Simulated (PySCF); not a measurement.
# One shape, several levels: MgH2S (SMILES [MgH][SH])

We compute a comparison of 3 runs (CCSD(T)/ccECP-cc-pVDZ, CCSD(T)/ccECP-aug-cc-pVDZ, CCSD(T)/ccECP-cc-pVTZ) of MgH2S. Input form: a Python script.

The results are computed with PySCF 2.14.0.

### 1 Starting point

The species is MgH2S (4 atoms), meant as a singlet with charge 0. SMILES: `[MgH][SH]`. The coordinates come from a PBE0-D4/def2-TZVP relaxation.

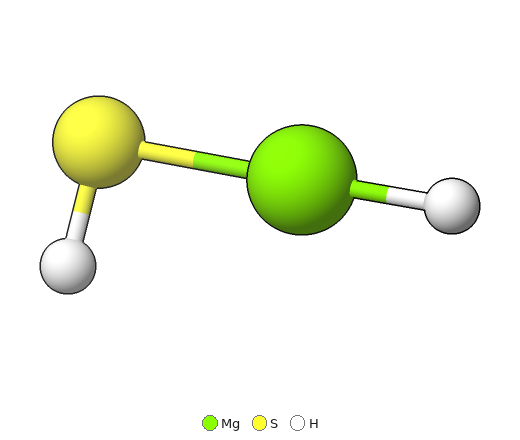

Viewed from a chosen angle; magnesium green, sulfur yellow, hydrogen white.

### 2 A single-point energy at CCSD(T)/ccECP-cc-pVDZ (core potential) (run 1)

The input, job.py:

```python
# [MgH][SH]
from pyscf import gto, scf, cc

molecule = gto.Mole()
molecule.atom = '''
Mg    -0.068030    -1.468317     0.513628
S     -1.069774     1.890293    -2.043361
H      0.647609    -3.964456     2.384456
H      0.595075     3.428719    -0.893274
'''
molecule.basis = 'ccecp-cc-pvdz'
molecule.verbose = 4
molecule.ecp = {'Mg': 'ccecp', 'S': 'ccecp', 'H': 'ccecp'}
molecule.unit = 'bohr'
molecule.charge = 0
molecule.max_memory = 1860
molecule.build()

calc0 = scf.RHF(molecule)
calc0.conv_tol = 1e-10
calc0.kernel()
if not calc0.converged:
    calc0 = calc0.newton().run(calc0.mo_coeff, calc0.mo_occ)

mycc = cc.CCSD(calc0)
mycc.kernel()
e_t = mycc.ccsd_t()
e_tot = mycc.e_tot + e_t
print(f'total energy: {e_tot:.8f} hartree')
```

Run with:

```console
OMP_NUM_THREADS=1 python job.py
```

Output:

```text
PySCF version 2.14.0

[INPUT] num. atoms = 4
[INPUT] num. electrons = 10
[INPUT] charge = 0
[INPUT] spin (= nelec alpha-beta = 2S) = 0
[INPUT] symmetry False subgroup None
[INPUT] Mole.unit = bohr
[INPUT] Symbol           X                Y                Z      unit          X                Y                Z       unit  Magmom
[INPUT]  1 Mg    -0.035999925659  -0.776999894806   0.271800232490 AA   -0.068030000000  -1.468317000000   0.513628000000 Bohr   0.0
[INPUT]  2 S     -0.566100021635   1.000299977562  -1.081300074883 AA   -1.069774000000   1.890293000000  -2.043361000000 Bohr   0.0
[INPUT]  3 H      0.342699924387  -2.097899768895   1.261799775641 AA    0.647609000000  -3.964456000000   2.384456000000 Bohr   0.0
[INPUT]  4 H      0.314900128788   1.814399957448  -0.472700243907 AA    0.595075000000   3.428719000000  -0.893274000000 Bohr   0.0

nuclear repulsion = 7.06013110510508
number of shells = 16
number of NR pGTOs = 122
number of NR cGTOs = 36
basis = ccecp-cc-pvdz
ecp = {'Mg': 'ccecp', 'S': 'ccecp', 'H': 'ccecp'}

[... 39 lines left out ...]
converged SCF energy = -11.9354855368693
[... 1 line left out ...]
******** <class 'pyscf.cc.ccsd.CCSD'> ********
CC2 = 0
CCSD nocc = 5, nmo = 36
max_cycle = 50
direct = 0
conv_tol = 1e-07
conv_tol_normt = 1e-05
diis_space = 6
diis_start_cycle = 0
diis_start_energy_diff = 1e+09
Init t2, MP2 energy = -12.103540046043  E_corr(MP2) -0.168054509173747
Init E_corr(CCSD) = -0.168054509173784
cycle = 1  E_corr(CCSD) = -0.186563112659837  dE = -0.0185086035  norm(t1,t2) = 0.0398776
cycle = 2  E_corr(CCSD) = -0.191352911857883  dE = -0.0047897992  norm(t1,t2) = 0.0144962
cycle = 3  E_corr(CCSD) = -0.193541895811332  dE = -0.00218898395  norm(t1,t2) = 0.00670447
cycle = 4  E_corr(CCSD) = -0.193765343458094  dE = -0.000223447647  norm(t1,t2) = 0.00187652
cycle = 5  E_corr(CCSD) = -0.193669224262758  dE = 9.61191953e-05  norm(t1,t2) = 0.000799262
cycle = 6  E_corr(CCSD) = -0.193666201289255  dE = 3.0229735e-06  norm(t1,t2) = 0.000151469
cycle = 7  E_corr(CCSD) = -0.193668696989546  dE = -2.49570029e-06  norm(t1,t2) = 4.78939e-05
cycle = 8  E_corr(CCSD) = -0.193669059556371  dE = -3.62566825e-07  norm(t1,t2) = 1.2972e-05
cycle = 9  E_corr(CCSD) = -0.193668938077722  dE = 1.21478649e-07  norm(t1,t2) = 4.63836e-06
cycle = 10  E_corr(CCSD) = -0.193668873060771  dE = 6.5016951e-08  norm(t1,t2) = 1.32762e-06
CCSD converged
E(CCSD) = -12.12915440993007  E_corr = -0.193668873060771
CCSD(T) correction = -0.0042418104144344
total energy: -12.13339622 hartree
```

Wall time 1.3 s (1 thread of Arm Neoverse V2, shared host); peak memory 0.12 GiB.

### 3 A single-point energy at CCSD(T)/ccECP-aug-cc-pVDZ (core potential) (run 2)

The input, run.py:

```python
from pyscf import gto, cc

mol = gto.Mole()
mol.atom = [
    ('Mg', (-0.036000, -0.777000, 0.271800)),
    ('S', (-0.566100, 1.000300, -1.081300)),
    ('H', (0.342700, -2.097900, 1.261800)),
    ('H', (0.314900, 1.814400, -0.472700)),
]
mol.verbose = 3
mol.basis = 'ccecp-aug-cc-pvdz'
mol.max_memory = 1860
mol.charge = 0
mol.ecp = 'ccecp'
mol.build()

myscf = mol.RHF()
myscf.conv_tol = 1e-10
myscf.kernel()
if not myscf.converged:
    myscf = myscf.newton().run(myscf.mo_coeff, myscf.mo_occ)

mycc = cc.CCSD(myscf)
mycc.kernel()
e_t = mycc.ccsd_t()
e_tot = mycc.e_tot + e_t
print('E = %.10f Eh' % e_tot)
```

Run with:

```console
OMP_NUM_THREADS=1 python run.py
```

Output:

```text
converged SCF energy = -11.9452663346454
E(CCSD) = -12.16135418850161  E_corr = -0.2160878538562343
CCSD(T) correction = -0.00623325573974008
E = -12.1675874442 Eh
```

Run time: 3.6 s. Hardware: 1 thread of Arm Neoverse V2, shared host; peak memory 0.19 GiB.

### 4 A single-point energy at CCSD(T)/ccECP-cc-pVTZ (core potential) (run 3)

The input, input.py:

```python
from pyscf import gto, scf, cc

mol = gto.M(
    atom='''
Mg      -0.036000      -0.777000       0.271800
S       -0.566100       1.000300      -1.081300
H        0.342700      -2.097900       1.261800
H        0.314900       1.814400      -0.472700
''',
    spin=0,
    basis='ccecp-cc-pvtz',
    max_memory=1860,
    verbose=4,
    charge=0,
    ecp={'Mg': 'ccecp', 'S': 'ccecp', 'H': 'ccecp'},
)

mf = scf.RHF(mol)
mf.conv_tol = 1e-10
mf.kernel()
if not mf.converged:
    mf = mf.newton().run(mf.mo_coeff, mf.mo_occ)

mycc = cc.CCSD(mf)
mycc.kernel()
e_t = mycc.ccsd_t()
e_final = mycc.e_tot + e_t
print('E(%s) = %.9f' % ('CCSD(T)', e_final))
```

Run with:

```console
OMP_NUM_THREADS=1 python input.py
```

Output:

```text
PySCF version 2.14.0

[INPUT] num. atoms = 4
[INPUT] num. electrons = 10
[INPUT] charge = 0
[INPUT] spin (= nelec alpha-beta = 2S) = 0
[INPUT] symmetry False subgroup None
[INPUT] Mole.unit = angstrom
[INPUT] Symbol           X                Y                Z      unit          X                Y                Z       unit  Magmom
[INPUT]  1 Mg    -0.036000000000  -0.777000000000   0.271800000000 AA   -0.068030140484  -1.468317198787   0.513627560657 Bohr   0.0
[INPUT]  2 S     -0.566100000000   1.000300000000  -1.081300000000 AA   -1.069773959116   1.890293042402  -2.043360858492 Bohr   0.0
[INPUT]  3 H      0.342700000000  -2.097900000000   1.261800000000 AA    0.647609142888  -3.964456436725   2.384456423976 Bohr   0.0
[INPUT]  4 H      0.314900000000   1.814400000000  -0.472700000000 AA    0.595074756626   3.428719080411  -0.893273539082 Bohr   0.0

nuclear repulsion = 7.06013103443629
number of shells = 30
number of NR pGTOs = 172
number of NR cGTOs = 86
basis = ccecp-cc-pvtz
ecp = {'Mg': 'ccecp', 'S': 'ccecp', 'H': 'ccecp'}

[... 39 lines left out ...]
converged SCF energy = -11.9502963127599
[... 1 line left out ...]
******** <class 'pyscf.cc.ccsd.CCSD'> ********
CC2 = 0
CCSD nocc = 5, nmo = 86
max_cycle = 50
direct = 0
conv_tol = 1e-07
conv_tol_normt = 1e-05
diis_space = 6
diis_start_cycle = 0
diis_start_energy_diff = 1e+09
Init t2, MP2 energy = -12.1786905521499  E_corr(MP2) -0.22839423939004
Init E_corr(CCSD) = -0.228394239390081
cycle = 1  E_corr(CCSD) = -0.248191483609365  dE = -0.0197972442  norm(t1,t2) = 0.0420484
cycle = 2  E_corr(CCSD) = -0.254318656332178  dE = -0.00612717272  norm(t1,t2) = 0.0145214
cycle = 3  E_corr(CCSD) = -0.256535822470151  dE = -0.00221716614  norm(t1,t2) = 0.00622138
cycle = 4  E_corr(CCSD) = -0.256920891992169  dE = -0.000385069522  norm(t1,t2) = 0.00199488
cycle = 5  E_corr(CCSD) = -0.256827467626121  dE = 9.3424366e-05  norm(t1,t2) = 0.000804162
cycle = 6  E_corr(CCSD) = -0.256810575118803  dE = 1.68925073e-05  norm(t1,t2) = 0.000183514
cycle = 7  E_corr(CCSD) = -0.256816295764117  dE = -5.72064531e-06  norm(t1,t2) = 6.023e-05
cycle = 8  E_corr(CCSD) = -0.256817191984468  dE = -8.96220352e-07  norm(t1,t2) = 1.61616e-05
cycle = 9  E_corr(CCSD) = -0.256816740548976  dE = 4.51435493e-07  norm(t1,t2) = 5.94701e-06
cycle = 10  E_corr(CCSD) = -0.256816744207122  dE = -3.65814634e-09  norm(t1,t2) = 2.33625e-06
CCSD converged
E(CCSD) = -12.20711305696702  E_corr = -0.2568167442071219
CCSD(T) correction = -0.00994603488389727
E(CCSD(T)) = -12.217059092
```

Wall time 11 s (1 thread of Arm Neoverse V2, shared host); peak memory 0.39 GiB.

### 5 Overview of the runs

```csv
run,level,energy (Eh),dipole moment (D) of the reference,HOMO energy (eV),LUMO energy (eV),wall time
1,CCSD(T)/ccECP-cc-pVDZ (core potential),-12.133396,1.58,-9.75,0.77,1.3 s
2,CCSD(T)/ccECP-aug-cc-pVDZ (core potential),-12.167587,1.28,-9.71,1.42,3.6 s
3,CCSD(T)/ccECP-cc-pVTZ (core potential),-12.217059,1.31,-9.75,0.98,11 s
```

### 6 Results

| quantity | value |
| --- | --- |
| run 3: total energy | -12.21706 Eh |
| run 3: dipole moment (Hartree–Fock density) | 1.31 D |
| run 3: HOMO energy (Hartree–Fock orbitals) | -9.75 eV |
| run 3: LUMO energy (Hartree–Fock orbitals) | 0.98 eV |
| run 3: HOMO–LUMO gap (Hartree–Fock orbitals) | 10.73 eV |
| run 3: correlation energy | -266.8 mEh |
| run 3: (T) correction | -9.95 mEh |
| run 3: T1 diagnostic | 0.010 |

**Reading.** Over the runs the total energy spans 2.277 eV. All runs together took 16 s, the longest 11 s.
